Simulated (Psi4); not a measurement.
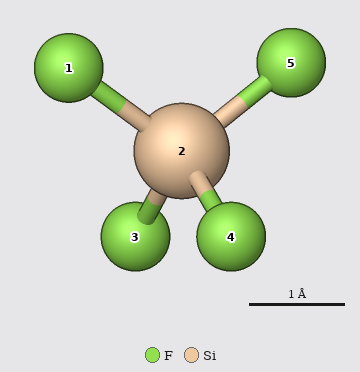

The structure as given in the input (ball-and-stick view, seen at a tilt; atoms are numbered from 1 in the order of the input).

**Geometry relaxation of SiF$_{4}$**

System: SiF$_{4}$, SMILES F[Si](F)(F)F.
Method: PBE0/def2-TZVP, RKS, dispersion D4 (Psi4 1.11).

The geometry comes from this level: PBE0-D4/def2-TZVP.

### Output
```
Psi4 1.11 release

gradient() will perform analytic gradient computation.

   => Loading Basis Set <=

    Name: DEF2-TZVP
    Role: ORBITAL
    Keyword: BASIS

   => PBE0-D4(BJ,EEQ)ATM: Empirical Dispersion <=

        a1 =       0.400856
        a2 =       5.029288
       alp =      16.000000
        s6 =       1.000000
        s8 =       1.200655
        s9 =       1.000000
        ga =       3.000000
        gc =       2.000000
        wf =       6.000000

         ---------------------------------------------------------
                                   SCF
                              RKS Reference
                        1 Threads,   1525 MiB Core
         ---------------------------------------------------------

  ==> Geometry <==

    Molecular point group: c1
    Full point group: C1

    Geometry (in Angstrom), charge = 0, multiplicity = 1:

       Center              X                  Y                   Z               Mass
    ------------   -----------------  -----------------  -----------------  -----------------
         F            0.143200000000    -0.791930000000     1.338460000000    18.998403162730
         SI           0.000000000000     0.000000000000     0.000000000000    27.976926534650
         F           -1.047100000000     1.144420000000     0.181750000000    18.998403162730
         F           -0.477230000000    -0.967810000000    -1.129040000000    18.998403162730
         F            1.381130000000     0.615320000000    -0.391170000000    18.998403162730

  Running in c1 symmetry.

  Rotational constants: A =      0.13642  B =      0.13642  C =      0.13642 [cm^-1]
  Rotational constants: A =   4089.80896  B =   4089.68736  C =   4089.67879 [MHz]
  Nuclear repulsion =  271.610939525492370

  Charge       = 0
  Multiplicity = 1
  Electrons    = 50
  Nalpha       = 25
  Nbeta        = 25

  ==> Algorithm <==

  SCF Algorithm Type is DF.
  DIIS enabled.
  MOM disabled.
  Fractional occupation disabled.
  Guess Type is SAD.
  Energy threshold   = 1.00e-08
  Density threshold  = 1.00e-08
  Integral threshold = 1.00e-12

  ==> Primary Basis <==

  Basis Set: DEF2-TZVP
    Blend: DEF2-TZVP
    Number of shells: 57
    Number of basis functions: 161
    Number of Cartesian functions: 186
    Spherical Harmonics?: true
    Max angular momentum: 3

  ==> DFT Potential <==

   => LibXC <=

    Version 7.1.2

   => Composite Functional: PBE0-D4BJEEQATM <=

    PBE0-d4bjeeqatm Hyb-GGA Exchange-Correlation Functional

    Deriv               =              1
    GGA                 =           TRUE
    Meta                =          FALSE

    Exchange Hybrid     =           TRUE
    MP2 Hybrid          =          FALSE

   => Exchange Functionals <=

    0.7500   Perdew, Burke & Ernzerhof

   => Exact (HF) Exchange <=

    0.2500               HF

   => Correlation Functionals <=

    1.0000   Perdew, Burke & Ernzerhof

   => LibXC Density Thresholds  <==

    XC_HYB_GGA_XC_PBEH:  1.00E-15

   => Molecular Quadrature <=

    Radial Scheme          =       TREUTLER
    Pruning Scheme         =           NONE
    Nuclear Scheme         =       TREUTLER

    Blocking Scheme        =         OCTREE
    BS radius alpha        =              1
    Pruning alpha          =              1
    Radial Points          =             75
    Spherical Points       =            302
    Total Points           =         109230
    Total Blocks           =            873
    Max Points             =            256
    Max Functions          =            155
    Weights Tolerance      =       1.00E-15

   => Loading Basis Set <=

    Name: (DEF2-TZVP AUX)
    Role: JKFIT
    Keyword: DF_BASIS_SCF

  ==> Integral Setup <==

  DFHelper Memory: AOs need 0.087 GiB; user supplied 0.773 GiB.
  SCF_SUBTYPE=INCORE selected. In-core MEM_DF algorithm will be used.
  Using in-core AOs.

  ==> MemDFJK: Density-Fitted J/K Matrices <==

    J tasked:                   Yes
    K tasked:                   Yes
    wK tasked:                   No
    Memory [MiB]:               791
    Algorithm:                 Core
    Schwarz Cutoff:           1E-12
    Mask sparsity (%):       4.4829
    Fitting Condition:        1E-10

   => Auxiliary Basis Set <=

  Basis Set: (DEF2-TZVP AUX)
    Blend: DEF2-UNIVERSAL-JKFIT
    Number of shells: 138
    Number of basis functions: 436
    Number of Cartesian functions: 527
    Spherical Harmonics?: true
    Max angular momentum: 4

  Cached 100.0% of DFT collocation blocks in 0.345 [GiB].

  Minimum eigenvalue in the overlap matrix is 3.9997323648E-03.
  Reciprocal condition number of the overlap matrix is 8.4692490121E-04.
    Using symmetric orthogonalization.

  ==> Pre-Iterations <==

  SCF Guess: Superposition of Atomic Densities via on-the-fly atomic UHF (no occupation information).

   -------------------------
    Irrep   Nso     Nmo
   -------------------------
     A        161     161
   -------------------------
    Total     161     161
   -------------------------

  ==> Iterations <==

                           Total Energy        Delta E     RMS |[F,P]|

   @DF-RKS iter SAD:  -688.25192142341768   -6.88252e+02   0.00000e+00
   @DF-RKS iter   1:  -688.70584077792398   -4.53919e-01   4.41324e-03 DIIS/ADIIS
   @DF-RKS iter   2:  -688.60180559580567    1.04035e-01   5.84367e-03 DIIS/ADIIS
   @DF-RKS iter   3:  -688.83857508651522   -2.36769e-01   3.59806e-04 DIIS/ADIIS
   @DF-RKS iter   4:  -688.83928683634497   -7.11750e-04   2.50712e-05 DIIS
   @DF-RKS iter   5:  -688.83929153359372   -4.69725e-06   4.95771e-06 DIIS
   @DF-RKS iter   6:  -688.83929169242072   -1.58827e-07   6.25849e-07 DIIS
   @DF-RKS iter   7:  -688.83929169593807   -3.51736e-09   8.78887e-08 DIIS
   @DF-RKS iter   8:  -688.83929169599685   -5.87761e-11   2.20432e-08 DIIS
   @DF-RKS iter   9:  -688.83929169599935   -2.50111e-12   7.66359e-09 DIIS
  Energy and wave function converged.

  ==> Post-Iterations <==

   Electrons on quadrature grid:
      Ntotal   =   50.0000100127 ; deviation = 1.001e-05

    Orbital Energies [Eh]
    ---------------------

    Doubly Occupied:

       1A    -66.383983     2A    -24.809221     3A    -24.809217
       4A    -24.809213     5A    -24.809203     6A     -5.452945
       7A     -3.788093     8A     -3.788093     9A     -3.788093
      10A     -1.298968    11A     -1.263185    12A     -1.263184
      13A     -1.263180    14A     -0.640229    15A     -0.569365
      16A     -0.569363    17A     -0.569360    18A     -0.515381
      19A     -0.515378    20A     -0.505762    21A     -0.505759
      22A     -0.505758    23A     -0.469446    24A     -0.469445
      25A     -0.469443

    Virtual:

      26A      0.019250    27A      0.087829    28A      0.087829
      29A      0.087834    30A      0.217989    31A      0.217992
      32A      0.217994    33A      0.244722    34A      0.376553
      35A      0.376561    36A      0.377973    37A      0.377975
      38A      0.377979    39A      0.528017    40A      0.575815
      41A      0.575819    42A      0.575820    43A      0.593392
      44A      0.593398    45A      0.638608    46A      0.638613
      47A      0.638617    48A      0.764670    49A      0.764676
      50A      0.764680    51A      0.909312    52A      0.909316
      53A      0.909320    54A      0.947778    55A      0.984301
      56A      0.984305    57A      0.984309    58A      1.023058
      59A      1.023071    60A      1.137297    61A      1.137303
      62A      1.137312    63A      1.269899    64A      1.269907
      65A      1.269915    66A      1.417206    67A      1.576743
      68A      1.576748    69A      1.576754    70A      1.914341
      71A      1.914346    72A      1.914347    73A      1.945302
      74A      1.945304    75A      2.166786    76A      2.166792
      77A      2.166793    78A      2.437416    79A      2.511735
      80A      2.511741    81A      2.511773    82A      2.531192
      83A      2.531217    84A      2.562483    85A      2.562488
      86A      2.562494    87A      2.629773    88A      2.629778
      89A      2.629783    90A      3.226615    91A      3.226621
      92A      3.328645    93A      3.328649    94A      3.328668
      95A      3.343697    96A      3.343701    97A      3.343719
      98A      3.519874    99A      3.749420   100A      3.749437
     101A      3.749448   102A      3.921531   103A      4.101018
     104A      4.101024   105A      4.101042   106A      6.243250
     107A      6.243254   108A      6.243275   109A      6.791925
     110A      6.791960   111A      6.792031   112A      6.809748
     113A      6.809794   114A      6.823952   115A      6.828651
     116A      6.828794   117A      6.828870   118A      6.833699
     119A      6.833788   120A      6.833850   121A      6.834109
     122A      6.868544   123A      6.880667   124A      6.880752
     125A      6.880796   126A      6.906464   127A      6.906501
     128A      6.906516   129A      6.914136   130A      6.914212
     131A      6.964724   132A      6.964753   133A      6.964776
     134A      7.261868   135A      7.261895   136A      7.261957
     137A      8.239610   138A      8.239661   139A      8.239863
     140A      8.241462   141A      8.241596   142A      8.387164
     143A      8.387205   144A      8.387322   145A      8.592917
     146A      8.629363   147A      8.629437   148A      8.629545
     149A      8.644350   150A      8.644403   151A      8.644481
     152A      8.667418   153A      8.667566   154A      8.864758
     155A      8.864820   156A      8.864852   157A     11.725229
     158A     56.902408   159A     57.014205   160A     57.014222
     161A     57.014236

    Final Occupation by Irrep:
              A
    DOCC [    25 ]
    NA   [    25 ]
    NB   [    25 ]

  @DF-RKS Final Energy:  -688.83929169599935

   => Energetics <=

    Nuclear Repulsion Energy =            271.6109395254923697
    One-Electron Energy =               -1499.5866443143372635
    Two-Electron Energy =                 586.4842879695124793
    DFT Exchange-Correlation Energy =     -47.3452606066006680
    Empirical Dispersion Energy =          -0.0026142700663112
    VV10 Nonlocal Energy =                  0.0000000000000000
    Total Energy =                       -688.8392916959993499

Computation Completed

Properties will be evaluated at   0.000000,   0.000000,   0.000000 [a0]

Properties computed using the SCF density matrix

 Multipole Moments:

 ------------------------------------------------------------------------------------
     Multipole            Electronic (a.u.)      Nuclear  (a.u.)        Total (a.u.)
 ------------------------------------------------------------------------------------

 L = 1.  Multiply by 2.5417464519 to convert [e a0] to [Debye]
 Dipole X            :         -0.0000104            0.0000000           -0.0000104
 Dipole Y            :         -0.0000077            0.0000000           -0.0000077
 Dipole Z            :          0.0000419           -0.0000000            0.0000419
 Magnitude           :                                                    0.0000438

 ------------------------------------------------------------------------------------

	total time  =          8 seconds =       0.13 minutes

         ------------------------------------------------------------
                                   SCF GRAD
         ------------------------------------------------------------

  ==> Geometry <==

    Molecular point group: c1
    Full point group: C1

    Geometry (in Angstrom), charge = 0, multiplicity = 1:

       Center              X                  Y                   Z               Mass
    ------------   -----------------  -----------------  -----------------  -----------------
         F            0.143200000000    -0.791930000000     1.338460000000    18.998403162730
         SI           0.000000000000     0.000000000000     0.000000000000    27.976926534650
         F           -1.047100000000     1.144420000000     0.181750000000    18.998403162730
         F           -0.477230000000    -0.967810000000    -1.129040000000    18.998403162730
         F            1.381130000000     0.615320000000    -0.391170000000    18.998403162730

  Nuclear repulsion =  271.610939525492370

  ==> Basis Set <==

  Basis Set: DEF2-TZVP
    Blend: DEF2-TZVP
    Number of shells: 57
    Number of basis functions: 161
    Number of Cartesian functions: 186
    Spherical Harmonics?: true
    Max angular momentum: 3

  ==> DFJKGrad: Density-Fitted SCF Gradients <==

    Gradient:                    1
    J tasked:                  Yes
    K tasked:                  Yes
    wK tasked:                  No
    Integrals threads:           1
    Memory [MiB]:             1144
    Schwarz Cutoff:          1E-12
    Fitting Condition:       1E-10

   => Auxiliary Basis Set <=

  Basis Set: (DEF2-TZVP AUX)
    Blend: DEF2-UNIVERSAL-JKFIT
    Number of shells: 138
    Number of basis functions: 436
    Number of Cartesian functions: 527
    Spherical Harmonics?: true
    Max angular momentum: 4

  ==> DFT Potential <==

   => LibXC <=

    Version 7.1.2

   => Composite Functional: PBE0-D4BJEEQATM <=

    PBE0-d4bjeeqatm Hyb-GGA Exchange-Correlation Functional

    Deriv               =              1
    GGA                 =           TRUE
    Meta                =          FALSE

    Exchange Hybrid     =           TRUE
    MP2 Hybrid          =          FALSE

   => Exchange Functionals <=

    0.7500   Perdew, Burke & Ernzerhof

   => Exact (HF) Exchange <=

    0.2500               HF

   => Correlation Functionals <=

    1.0000   Perdew, Burke & Ernzerhof

   => LibXC Density Thresholds  <==

    XC_HYB_GGA_XC_PBEH:  1.00E-15

   => Molecular Quadrature <=

    Radial Scheme          =       TREUTLER
    Pruning Scheme         =           NONE
    Nuclear Scheme         =       TREUTLER

    Blocking Scheme        =         OCTREE
    BS radius alpha        =              1
    Pruning alpha          =              1
    Radial Points          =             75
    Spherical Points       =            302
    Total Points           =         109230
    Total Blocks           =            873
    Max Points             =            256
    Max Functions          =            155
    Weights Tolerance      =       1.00E-15

  -Total Gradient:
     Atom            X                  Y                   Z
    ------   -----------------  -----------------  -----------------
       1       -0.000043532770     0.000193247901     0.000015529239
       2       -0.000003392634    -0.000001172223    -0.000000972101
       3       -0.000128779196     0.000193044575    -0.000210858839
       4        0.000152699569    -0.000006272509    -0.000208614250
       5       -0.000181318016     0.000078448953     0.000033742204

	total time  =          4 seconds =       0.07 minutes

    			-----------------------------------------

    			 OPTKING 3.0: for geometry optimizations

    			        with contributions from

    			-----------------------------------------

	                            ===> Fragment 1 <==

	 Z (Atomic Numbers)          Masses                          Geom
	       9.000000            18.998403          0.27060878 -1.49653081  2.52932283
	      14.000000            27.976927          0.00000000  0.00000000  0.00000000
	       9.000000            18.998403         -1.97873223  2.16264037  0.34345772
	       9.000000            18.998403         -0.90183400 -1.82889584 -2.13357638
	       9.000000            18.998403          2.60995744  1.16278628 -0.73920417

	 - Coordinate -           - BOHR/RAD -       - ANG/DEG -
	 R(1,2)           =         2.951323           1.561773
	 R(2,3)           =         2.951332           1.561777
	 R(2,4)           =         2.951324           1.561773
	 R(2,5)           =         2.951334           1.561779
	 B(1,2,3)         =         1.910604         109.469550
	 B(1,2,4)         =         1.910647         109.472002
	 B(1,2,5)         =         1.910646         109.471970
	 B(3,2,4)         =         1.910646         109.471948
	 B(3,2,5)         =         1.910651         109.472258
	 B(4,2,5)         =         1.910605         109.469597
	 O(1,2,3,4)       =         0.955326          54.736136
	 O(1,2,3,5)       =        -0.955324         -54.736013
	 O(1,2,4,5)       =         0.955304          54.734892
	 O(3,2,1,4)       =        -0.955326         -54.736163
	 O(3,2,1,5)       =         0.955321          54.735869
	 O(3,2,4,5)       =        -0.955300         -54.734658
	 O(4,2,1,3)       =         0.955305          54.734937
	 O(4,2,1,5)       =        -0.955325         -54.736079
	 O(4,2,3,5)       =         0.955323          54.735989
	 O(5,2,1,3)       =        -0.955300         -54.734659
	 O(5,2,1,4)       =         0.955325          54.736095
	 O(5,2,3,4)       =        -0.955321         -54.735834

	        --- Internal Coordinate Step in ANG or DEG, aJ/ANG or AJ/DEG ---
	-------------------------------------------------------------------------------
	           Coordinate      Previous         Force          Change          New
	           ----------      --------        ------          ------        ------
	               R(1,2)       1.56177       -0.00021       -0.00002       1.56175
	               R(2,3)       1.56178       -0.00097       -0.00010       1.56167
	               R(2,4)       1.56177       -0.00081       -0.00009       1.56169
	               R(2,5)       1.56178        0.00129        0.00014       1.56192
	             B(1,2,3)     109.46955        0.00000       -0.00875     109.46080
	             B(1,2,4)     109.47200       -0.00000       -0.02889     109.44311
	             B(1,2,5)     109.47197        0.00000        0.01227     109.48424
	             B(3,2,4)     109.47195       -0.00000       -0.01775     109.45420
	             B(3,2,5)     109.47226        0.00000        0.01707     109.48933
	             B(4,2,5)     109.46960        0.00000        0.02602     109.49562
	           O(1,2,3,4)      54.73614        0.00000        0.04649      54.78263
	           O(1,2,3,5)     -54.73601        0.00000        0.01206     -54.72395
	           O(1,2,4,5)      54.73489        0.00000        0.00360      54.73849
	           O(3,2,1,4)     -54.73616       -0.00000       -0.04092     -54.77708
	           O(3,2,1,5)      54.73587       -0.00000       -0.01447      54.72140
	           O(3,2,4,5)     -54.73466        0.00000        0.01235     -54.72231
	           O(4,2,1,3)      54.73494        0.00001        0.05099      54.78593
	           O(4,2,1,5)     -54.73608        0.00000        0.00328     -54.73280
	           O(4,2,3,5)      54.73599       -0.00000       -0.01683      54.71916
	           O(5,2,1,3)     -54.73466        0.00000        0.02497     -54.70969
	           O(5,2,1,4)      54.73609       -0.00000       -0.02384      54.71225
	           O(5,2,3,4)     -54.73583        0.00000        0.03422     -54.70161
	-------------------------------------------------------------------------------

	                                 ==> Convergence Check <==

	Measures of convergence in internal coordinates in au.

	Criteria marked as inactive (o), active & met (*), and active & unmet ( ).

	----------------------------------------------------------------------------------------------~
	   Step    Total Energy     Delta E     Max Force     RMS Force      Max Disp      RMS Disp   ~
	----------------------------------------------------------------------------------------------~
	  Convergence Criteria     1.00e-06 *    3.00e-04 *             o    1.20e-03 *             o~
	----------------------------------------------------------------------------------------------~
	     1    -688.83929170   -6.89e+02      1.56e-04 *    5.74e-05 o    8.90e-04 *    4.15e-04 o  ~
	----------------------------------------------------------------------------------------------

Next Geometry in Ang
	Fragment 1 (Ang)

	    F   0.1429937896  -0.7920261434   1.3382480302
	   Si   0.0001846909   0.0001474817  -0.0000834920
	    F  -1.0471778011   1.1441795497   0.1816967075
	    F  -0.4774719861  -0.9678203750  -1.1286861584
	    F   1.3814713068   0.6155194870  -0.3911750873

    Final optimized geometry and variables:
    Molecular point group: c1
    Full point group: C1

    Geometry (in Angstrom), charge = 0, multiplicity = 1:

    F            0.143200000000    -0.791930000000     1.338460000000
    SI           0.000000000000     0.000000000000     0.000000000000
    F           -1.047100000000     1.144420000000     0.181750000000
    F           -0.477230000000    -0.967810000000    -1.129040000000
    F            1.381130000000     0.615320000000    -0.391170000000

    Psi4 run time: 0:00:13.64
```

### Standard output
```
Optimizer: Optimization complete!
```

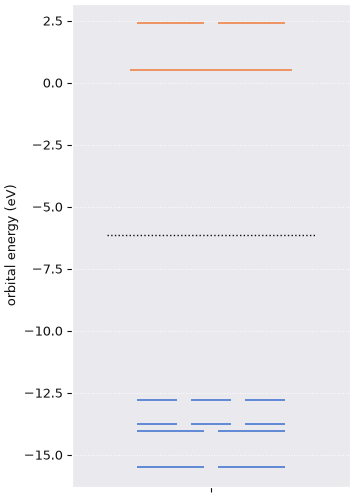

Orbital energies near the frontier; the dotted line parts filled from empty levels, and levels within 0.02 eV of each other stand side by side. Highest filled −12.77 eV, lowest empty 0.52 eV, 13.29 eV apart.

This output came from the following input.

### Input (input.dat)
```
memory 1600 MB

molecule system {
  0 1
  F      0.143200    -0.791930     1.338460
  Si     0.000000     0.000000     0.000000
  F     -1.047100     1.144420     0.181750
  F     -0.477230    -0.967810    -1.129040
  F      1.381130     0.615320    -0.391170
  units angstrom
}

set {
  basis        def2-TZVP
  geom_maxiter 60
}

energy_value = optimize("pbe0-d4")
```

Command:
```bash
psi4 input.dat output.dat -n 1
```

### Results in brief

| quantity | value |
| --- | --- |
| outcome | converged |
| total energy | −688.839292 hartree |
| dispersion energy | −0.002614 hartree |
| basis functions | 161 |
| HOMO | −12.77 eV |
| LUMO | 0.52 eV |
| dipole moment | 0.00 D |
| hardware | 1 thread of Intel Xeon @ 2.50GHz (Skylake/Cascade Lake), 160 GiB of memory available, shared host |
| wall time | 15 s |
| peak memory | 0.68 GiB |
